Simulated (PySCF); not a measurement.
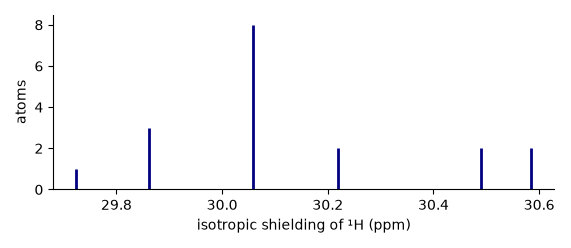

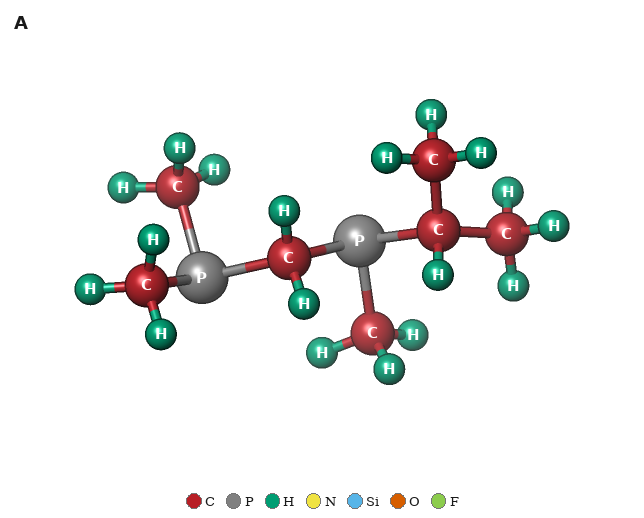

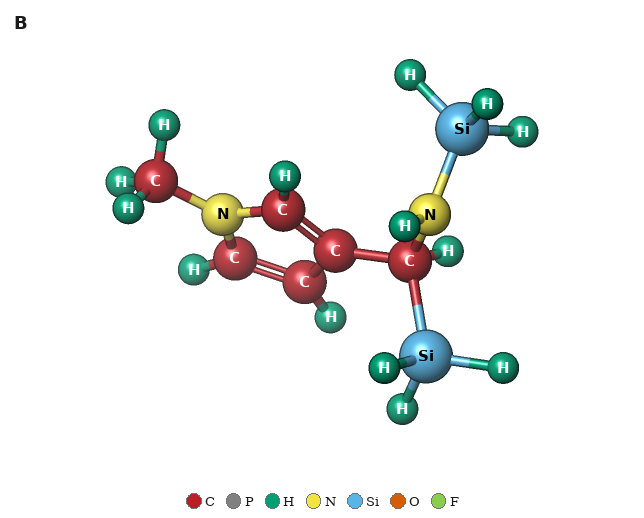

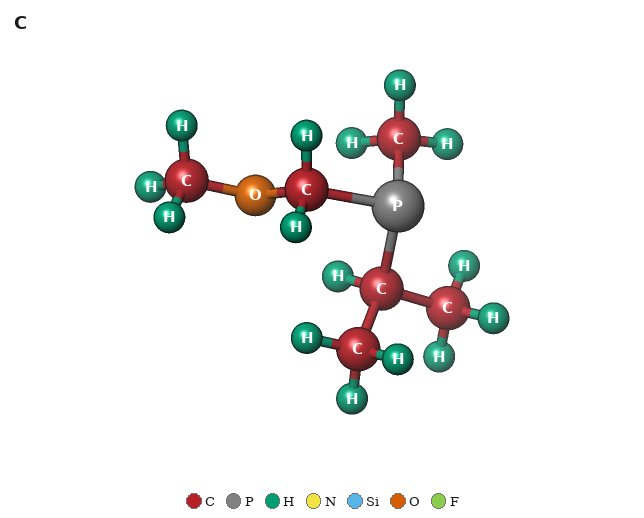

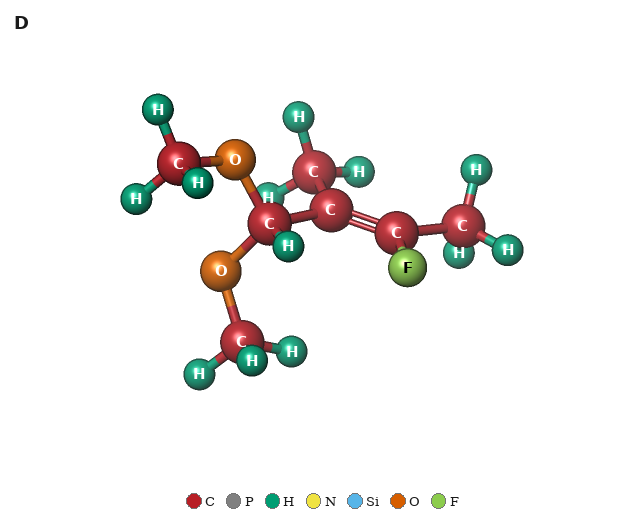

The sticks are computed shieldings of one of the molecules, for one fixed geometry (PBE0-D3(BJ)/def2-SVP) with near-equal lines merged to their mean. Low shielding means a high chemical shift. Method: GIAO PBE0/pcSseg-1 NMR shielding, non-relativistic, IEF-PCM acetonitrile (PySCF 2.14.0).

Which molecule gives this pattern?

Answer. A, `CC(C)P(C)CP(C)C`. Its 18 H atoms give lines at 29.72, 29.86 (3 atoms), 30.06 (8 atoms), 30.22 (2 atoms), 30.49 (2 atoms), 30.59 (2 atoms) ppm.

Timing: 4 timed runs behind this (PBE0/pcSseg-1 NMR shielding; inputs of 23 to 27 atoms) needed 49 to 76 s of wall time each, on one thread of Arm Neoverse V1. The hosts were shared, so the times are rough.
